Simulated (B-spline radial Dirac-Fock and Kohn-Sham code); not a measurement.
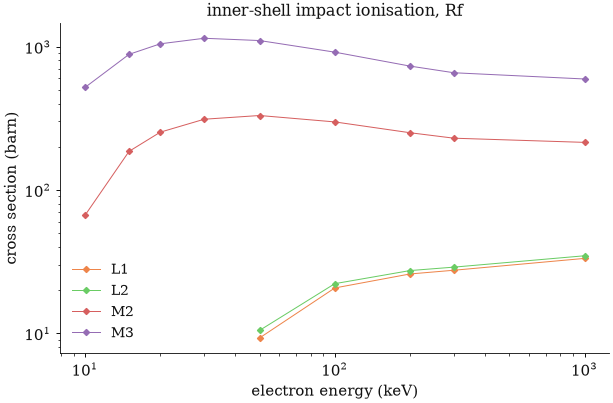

**Figure.** Inner-shell ionisation cross sections by electron impact. System: atomic Rf. Level of theory: the relativistic binary-encounter-Bethe model (direct ionisation alone); calculated with a B-spline radial code. The model is low by up to a factor of two for deep shells of heavy atoms.

L1 (bound by 31.23 keV) is largest at 1.0 MeV among the points computed, 33.2 b; L2 (bound by 30.23 keV) is largest at 1.0 MeV among the points computed, 34.7 b; M2 (bound by 7.820 keV) is largest at 50 keV among the points computed, 330 b; M3 (bound by 6.096 keV) is largest at 30 keV among the points computed, 1140 b.
